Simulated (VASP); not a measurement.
# GaN in VASP: how settings move the PBE single point

Aim: see what changed inputs do to the PBE single point of rocksalt GaN, under -3.5 % biaxial strain in x and y, z held. This is a trial cell built on a prototype, not taken from a measured structure, and it needn't be the compound's ground state.

Program: VASP 6.6.1. PAW datasets, plane waves. All values are calculated for a non-magnetic cell, which may be hypothetical.

### Step 1. Starting point

The cell comes from an earlier relaxation with r2SCAN in another program, then strained, with the atoms relaxed again.

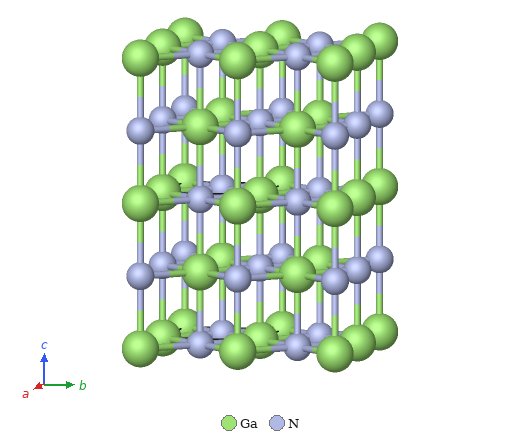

The cell seen slightly off an axis (gallium green, nitrogen light blue). 2×2×2 conventional cells are drawn.

The structure in full:

```xyz
2
Lattice="0.0000 2.0358 2.1085 2.0358 0.0000 2.1085 2.0358 2.0358 0.0000" Properties=species:S:1:pos:R:3 pbc="T T T"
Ga    0.0000    0.0000    0.0000
N     2.0358    2.0358    2.1085
```

### Step 2. Baseline

INCAR reads:

```
ENCUT = 520.000000
SIGMA = 0.020000
EDIFF = 1.00e-07
GGA = PE
PREC = Accurate
IBRION = -1
ISIF = 2
ISMEAR = -1
NBANDS = 16
NELM = 120
NSW = 0
LASPH = .TRUE.
LCHARG = .TRUE.
LELF = .TRUE.
LWAVE = .FALSE.
LREAL = .FALSE.
```

KPOINTS reads:

```
KPOINTS created by Atomic Simulation Environment
0
Gamma
10 10 10
0 0 0
```

POSCAR reads:

```
Ga N
 1.0000000000000000
     0.0000000000000000    2.0357714583000002    2.1085152339000000
     2.0357714583000002    0.0000000000000000    2.1085152339000000
     2.0357714583000002    2.0357714583000002    0.0000000000000000
 Ga  N
   1   1
Cartesian
  0.0000000000000000  0.0000000000000000  0.0000000000000000
  2.0357714583000002  2.0357714583000002  2.1085152339000000
```

A file KPOINTS_OPT adds named points for the levels; it doesn't enter the self-consistent loop.

Potentials: the recommended PBE PAW datasets, 18 valence electrons.

Launch:

```sh
$ mpirun -np 1 vasp_std
```

The closing lines of the self-consistent loop in OSZICAR:

```text
DAV:  11    -0.110222924723E+02   -0.42184E-05   -0.32835E-05  3856   0.622E-02    0.135E-02
DAV:  12    -0.110222946295E+02   -0.21572E-05   -0.17366E-06  4088   0.291E-02    0.176E-03
DAV:  13    -0.110222946291E+02    0.36880E-09   -0.30270E-07  3776   0.518E-03
   1 F= -.11022295E+02 E0= -.11022295E+02  d E =-.114998E-10
```

It took 11 s on 1 MPI rank of Intel Xeon 6975P-C, shared host; peak memory 0.17 GiB.

It gives: energy (σ→0) -11.0223 eV, pressure 30.06 GPa, gap on the mesh 0.91 eV.

### Step 3. Altered input 1

INCAR: that of step 2 with these lines changed.

```diff
@@ -11,6 +11,6 @@
 NSW = 0
-LASPH = .TRUE.
-LCHARG = .TRUE.
-LELF = .TRUE.
+LCHARG = .FALSE.
 LWAVE = .FALSE.
 LREAL = .FALSE.
+LASPH = .FALSE.
+NELMDL = -12
```

KPOINTS is that of step 2.

POSCAR is that of step 2.

Launch:

```sh
$ mpirun -np 1 vasp_std
```

Printed to the terminal (iteration lines stand in OSZICAR):

```text
POSCAR found type information on POSCAR GaN
 POSCAR found :  2 types and       2 ions
 LDA part: xc-table for (Slater+PW92), standard interpolation
 POSCAR, INCAR and KPOINTS ok, starting setup
 FFT: planning ... GRIDC
 FFT: planning ... GRID_SOFT
 FFT: planning ... GRID
 WAVECAR not read
 entering main loop
```

OSZICAR:

```text
N       E                     dE             d eps       ncg     rms          rms(c)
DAV:   1     0.711807745989E+02    0.71181E+02   -0.93167E+03  3896   0.217E+03
DAV:   2    -0.892821560087E+01   -0.80109E+02   -0.74861E+02  3720   0.319E+02
DAV:   3    -0.129208559286E+02   -0.39926E+01   -0.39803E+01  3880   0.618E+01
DAV:   4    -0.129521866002E+02   -0.31331E-01   -0.31329E-01  4128   0.570E+00
DAV:   5    -0.129525357334E+02   -0.34913E-03   -0.34913E-03  3936   0.544E-01
DAV:   6    -0.129525457128E+02   -0.99794E-05   -0.99794E-05  4328   0.837E-02
DAV:   7    -0.129525460441E+02   -0.33130E-06   -0.33132E-06  3808   0.135E-02
DAV:   8    -0.129525460560E+02   -0.11942E-07   -0.11921E-07  3648   0.258E-03
DAV:   9    -0.129525460566E+02   -0.58662E-09   -0.58054E-09  2656   0.698E-04
DAV:  10    -0.129525460568E+02   -0.15825E-09   -0.13855E-09  2520   0.344E-04
DAV:  11    -0.129525460568E+02   -0.78217E-10   -0.45228E-10  2160   0.194E-04
DAV:  12    -0.129525460573E+02   -0.44201E-09   -0.15376E-10  2192   0.115E-04    0.762E+00
DAV:  13    -0.110445012824E+02    0.19080E+01   -0.42104E+00  4720   0.428E+01    0.242E+00
DAV:  14    -0.110362503080E+02    0.82510E-02   -0.27417E-01  3824   0.527E+00    0.161E+00
DAV:  15    -0.110234520756E+02    0.12798E-01   -0.26014E-02  3848   0.248E+00    0.445E-01
DAV:  16    -0.110217656248E+02    0.16865E-02   -0.66333E-03  4056   0.229E+00    0.104E-01
DAV:  17    -0.110217231381E+02    0.42487E-04   -0.47790E-04  3800   0.288E-01    0.139E-02
DAV:  18    -0.110217275176E+02   -0.43795E-05   -0.32655E-05  3816   0.621E-02    0.135E-02
DAV:  19    -0.110217296833E+02   -0.21658E-05   -0.17401E-06  3968   0.295E-02    0.179E-03
DAV:  20    -0.110217296828E+02    0.56161E-09   -0.31323E-07  3704   0.524E-03
   1 F= -.11021730E+02 E0= -.11021730E+02  d E =-.108272E-10
```

From OUTCAR:

```text
k-points           NKPTS =    102   k-points in BZ     NKDIM =    102   number of bands    NBANDS=     16

   NELECT =      18.0000    total number of electrons

   dimension x,y,z NGX =    24 NGY =   24 NGZ =   24
   dimension x,y,z NGXF=    48 NGYF=   48 NGZF=   48

  energy-cutoff  :      520.00
  volume of cell :       17.48
      direct lattice vectors                 reciprocal lattice vectors
     0.000000000  2.035771458  2.108515234    -0.245607137  0.245607137  0.237133691
     2.035771458  0.000000000  2.108515234     0.245607137 -0.245607137  0.237133691
     2.035771458  2.035771458  0.000000000     0.245607137  0.245607137 -0.237133691

 k-points in reciprocal lattice and weights: KPOINTS created by Atomic Simulation Env
   0.00000000  0.00000000  0.00000000       0.001
   0.10000000 -0.00000000  0.00000000       0.008
   0.20000000 -0.00000000  0.00000000       0.008
   0.30000000  0.00000000  0.00000000       0.008
   0.40000000 -0.00000000  0.00000000       0.008
   0.50000000  0.00000000  0.00000000       0.004
   0.10000000  0.10000000  0.00000000       0.002
   0.20000000  0.10000000  0.00000000       0.008
[... 94 more k-points ...]

 E-fermi :   9.5019

 k-point     1 :       0.0000    0.0000    0.0000
  band No.  band energies     occupation
      1      -9.2194      2.00000
      2      -5.0960      2.00000
      3      -5.0683      2.00000
      4      -5.0683      2.00000
      5      -4.9818      2.00000
      6      -4.9274      2.00000
      7       8.1853      2.00000
      8       8.1853      2.00000
      9       8.4916      2.00000
     10      12.0637      0.00000
     11      23.9105      0.00000
     12      24.1907      0.00000
     13      24.1907      0.00000
     14      24.8430      0.00000
     15      25.2739      0.00000
     16      26.4098      0.00000

 k-point     2 :       0.1000   -0.0000    0.0000
  band No.  band energies     occupation
      1      -9.0089      2.00000
      2      -5.0947      2.00000
      3      -5.0711      2.00000
      4      -5.0559      2.00000
      5      -4.9930      2.00000
      6      -4.9496      2.00000
      7       7.1516      2.00000
      8       8.2349      2.00000
      9       8.4215      2.00000
     10      12.9330      0.00000
     11      21.5712      0.00000
     12      23.1319      0.00000
     13      23.8107      0.00000
     14      25.0887      0.00000
     15      25.9198      0.00000
     16      25.9455      0.00000

 k-point     3 :       0.2000   -0.0000    0.0000
  band No.  band energies     occupation
      1      -8.3971      2.00000
      2      -5.1212      2.00000
      3      -5.1134      2.00000
      4      -5.0794      2.00000
      5      -4.9581      2.00000
      6      -4.9505      2.00000
      7       5.0681      2.00000
      8       8.3754      2.00000
      9       8.4506      2.00000
     10      14.1399      0.00000
     11      19.5264      0.00000
     12      21.3395      0.00000
     13      22.1609      0.00000
     14      25.1943      0.00000
     15      26.6478      0.00000
     16      26.6846      0.00000

[... the tables of k-points 4 to 102 left out ...]

  Total        3.6751731      3.6751731      2.4856544      0.0000000      0.0000000     -0.0000000
  in kB      336.9175253    336.9175253    227.8696778      0.0000000      0.0000000     -0.0000000
  external PRESSURE =     300.5682428 kB  Pullay stress =       0.0000000 kB

 POSITION                                       TOTAL-FORCE (eV/Angst)
 -----------------------------------------------------------------------------------
      0.00000      0.00000      0.00000         0.000000     -0.000000      0.000000
      2.03577      2.03577      2.10852        -0.000000      0.000000     -0.000000
 -----------------------------------------------------------------------------------
    total drift:                                0.000000     -0.000000     -0.000000

  FREE ENERGIE OF THE ION-ELECTRON SYSTEM (eV)
  ---------------------------------------------------
  free  energy   TOTEN  =       -11.0217296828 eV

  energy  without entropy=      -11.0217296828  energy(sigma->0) =      -11.02172968
```

Run time: 13 s. Hardware: 1 MPI rank of Intel Xeon 6975P-C, shared host; peak memory 0.16 GiB.

Changed: LASPH = .FALSE., NELMDL = -12. VASP runs to the end. Against the reference the energy moves by +0.3 meV/atom.

### Step 4. Altered input 2

INCAR reads:

```
ENCUT = 520.000000
SIGMA = 0.020000
GGA = PE
PREC = Accurate
IBRION = -1
ISIF = 2
ISMEAR = -1
NBANDS = 16
NSW = 0
LASPH = .TRUE.
LCHARG = .FALSE.
LWAVE = .FALSE.
LREAL = .FALSE.
IMIX = 1
AMIX = 0.4
EDIFF = 1e-08
ISYM = 3
NELM = 80
```

KPOINTS is that of step 2.

POSCAR is that of step 2.

Launch:

```sh
$ mpirun -np 1 vasp_std
```

Printed to the terminal (iteration lines stand in OSZICAR):

```text
POSCAR found type information on POSCAR GaN
 POSCAR found :  2 types and       2 ions
 LDA part: xc-table for (Slater+PW92), standard interpolation
 POSCAR, INCAR and KPOINTS ok, starting setup
 FFT: planning ... GRIDC
 FFT: planning ... GRID_SOFT
 FFT: planning ... GRID
 WAVECAR not read
 entering main loop
|                     _     ____    _    _    _____     _                     |
|                    | |   | |_) | | |  | | | |  __    | |                    |
|                    |_|   |  _ <  | |  | | | | |_ |   |_|                    |
|                     _    | |_) | | |__| | | |__| |    _                     |
|                                                                             |
|                                                                             |
|     internal error in CHECK_FULL_KPOINTS: KPOINTS_FULL not properly         |
|     initialised                                                             |
|                                                                             |
|     If you are not a developer, you should not encounter this problem.      |
|     Please submit a bug report.                                             |
|                                                                             |
 -----------------------------------------------------------------------------

1
```

OSZICAR:

```text
N       E                     dE             d eps       ncg     rms          rms(c)
DAV:   1     0.711807746004E+02    0.71181E+02   -0.93167E+03  3896   0.217E+03
DAV:   2    -0.892821560088E+01   -0.80109E+02   -0.74861E+02  3720   0.319E+02
DAV:   3    -0.129208559286E+02   -0.39926E+01   -0.39803E+01  3880   0.618E+01
DAV:   4    -0.129521866002E+02   -0.31331E-01   -0.31329E-01  4128   0.570E+00
DAV:   5    -0.129525357334E+02   -0.34913E-03   -0.34913E-03  3936   0.544E-01
```

Run time: 3.9 s. Hardware: 1 MPI rank of Intel Xeon 6975P-C, shared host; peak memory 0.14 GiB.

Changed: IMIX = 1, AMIX = 0.4, EDIFF = 1e-08, ISYM = 3, NELM = 80. VASP stops with an error.

### Step 5. Altered input 3

INCAR reads:

```
ENCUT = 520.000000
SIGMA = 0.020000
EDIFF = 1.00e-07
GGA = PE
PREC = Accurate
IBRION = -1
ISIF = 2
ISMEAR = -1
NELM = 120
NSW = 0
LASPH = .TRUE.
LCHARG = .FALSE.
LWAVE = .FALSE.
LREAL = .FALSE.
NBANDS = 49
```

KPOINTS is that of step 2.

POSCAR is that of step 2.

Launch:

```sh
$ mpirun -np 1 vasp_std
```

Standard output, without the iteration lines:

```text
POSCAR found type information on POSCAR GaN
 POSCAR found :  2 types and       2 ions
 LDA part: xc-table for (Slater+PW92), standard interpolation
 POSCAR, INCAR and KPOINTS ok, starting setup
 FFT: planning ... GRIDC
 FFT: planning ... GRID_SOFT
 FFT: planning ... GRID
 WAVECAR not read
 entering main loop
```

OSZICAR:

```text
N       E                     dE             d eps       ncg     rms          rms(c)
DAV:   1     0.141182060529E+03    0.14118E+03   -0.50017E+03 14250   0.708E+02
DAV:   2    -0.199373244583E+01   -0.14318E+03   -0.12448E+03 10419   0.206E+02
DAV:   3    -0.128578258854E+02   -0.10864E+02   -0.10709E+02 12024   0.413E+01
DAV:   4    -0.129523936346E+02   -0.94568E-01   -0.94535E-01 11558   0.375E+00
DAV:   5    -0.129525453634E+02   -0.15173E-03   -0.15173E-03 11688   0.143E-01    0.762E+00
DAV:   6    -0.110672806413E+02    0.18853E+01   -0.20327E+00 14425   0.140E+01    0.263E+00
DAV:   7    -0.110368764470E+02    0.30404E-01   -0.28720E-02 11334   0.973E-01    0.151E+00
DAV:   8    -0.110224300172E+02    0.14446E-01   -0.72921E-03 13055   0.510E-01    0.176E-01
DAV:   9    -0.110222601356E+02    0.16988E-03   -0.23566E-04 11302   0.368E-01    0.675E-02
DAV:  10    -0.110222928270E+02   -0.32691E-04   -0.47180E-05 11988   0.262E-02    0.166E-02
DAV:  11    -0.110222947153E+02   -0.18883E-05   -0.33017E-06 12232   0.184E-02    0.247E-03
DAV:  12    -0.110222947006E+02    0.14666E-07   -0.15080E-07 11345   0.160E-03
   1 F= -.11022295E+02 E0= -.11022295E+02  d E =-.744867E-12
```

From OUTCAR:

```text
k-points           NKPTS =    102   k-points in BZ     NKDIM =    102   number of bands    NBANDS=     49

   NELECT =      18.0000    total number of electrons

   dimension x,y,z NGX =    24 NGY =   24 NGZ =   24
   dimension x,y,z NGXF=    48 NGYF=   48 NGZF=   48

  energy-cutoff  :      520.00
  volume of cell :       17.48
      direct lattice vectors                 reciprocal lattice vectors
     0.000000000  2.035771458  2.108515234    -0.245607137  0.245607137  0.237133691
     2.035771458  0.000000000  2.108515234     0.245607137 -0.245607137  0.237133691
     2.035771458  2.035771458  0.000000000     0.245607137  0.245607137 -0.237133691

 k-points in reciprocal lattice and weights: KPOINTS created by Atomic Simulation Env
   0.00000000  0.00000000  0.00000000       0.001
   0.10000000 -0.00000000  0.00000000       0.008
   0.20000000 -0.00000000  0.00000000       0.008
   0.30000000  0.00000000  0.00000000       0.008
   0.40000000 -0.00000000  0.00000000       0.008
   0.50000000  0.00000000  0.00000000       0.004
   0.10000000  0.10000000  0.00000000       0.002
   0.20000000  0.10000000  0.00000000       0.008
[... 94 more k-points ...]

 E-fermi :   9.4330

 k-point     1 :       0.0000    0.0000    0.0000
  band No.  band energies     occupation
      1      -9.2190      2.00000
      2      -5.0929      2.00000
      3      -5.0654      2.00000
      4      -5.0654      2.00000
      5      -4.9858      2.00000
      6      -4.9319      2.00000
      7       8.1855      2.00000
      8       8.1855      2.00000
      9       8.4921      2.00000
     10      12.0644      0.00000
     11      23.9113      0.00000
     12      24.1930      0.00000
     13      24.1930      0.00000
     14      24.8468      0.00000
     15      25.2738      0.00000
     16      26.4092      0.00000
     17      26.4093      0.00000
     18      30.4289      0.00000
     19      32.0003      0.00000
     20      39.1552      0.00000
     21      46.5869      0.00000
     22      48.0957      0.00000
     23      48.0957      0.00000
     24      60.1522      0.00000
     25      61.4295      0.00000
     26      61.4295      0.00000
     27      63.9810      0.00000
     28      64.7758      0.00000
     29      64.7758      0.00000
     30      65.1916      0.00000
     31      67.1371      0.00000
     32      72.3981      0.00000
     33      79.0843      0.00000
     34      81.3064      0.00000
     35      81.3064      0.00000
     36      83.1500      0.00000
     37      83.1500      0.00000
     38      85.9543      0.00000
     39      86.0177      0.00000
     40      87.4933      0.00000
     41      87.4933      0.00000
     42      87.5436      0.00000
     43      87.5436      0.00000
     44      89.0774      0.00000
     45      90.4441      0.00000
     46      90.5158      0.00000
     47      91.3659      0.00000
     48      91.3659      0.00000
     49      92.4795      0.00000

[... the tables of k-points 2 to 102 left out ...]

  Total        3.6668811      3.6668811      2.4902012      0.0000000      0.0000000      0.0000000
  in kB      336.1573648    336.1573648    228.2865084      0.0000000      0.0000000      0.0000000
  external PRESSURE =     300.2004126 kB  Pullay stress =       0.0000000 kB

 POSITION                                       TOTAL-FORCE (eV/Angst)
 -----------------------------------------------------------------------------------
      0.00000      0.00000      0.00000         0.000000     -0.000000      0.000000
      2.03577      2.03577      2.10852        -0.000000      0.000000     -0.000000
 -----------------------------------------------------------------------------------
    total drift:                                0.000000     -0.000000     -0.000000

  FREE ENERGIE OF THE ION-ELECTRON SYSTEM (eV)
  ---------------------------------------------------
  free  energy   TOTEN  =       -11.0222947006 eV

  energy  without entropy=      -11.0222947006  energy(sigma->0) =      -11.02229470
```

Run time: 28 s. Hardware: 1 MPI rank of Intel Xeon 6975P-C, shared host; peak memory 0.18 GiB.

Changed: NBANDS = 49. The run ends normally. Against the reference the energy moves by less than 0.1 meV/atom.

(Continued in part 2 of 2.)
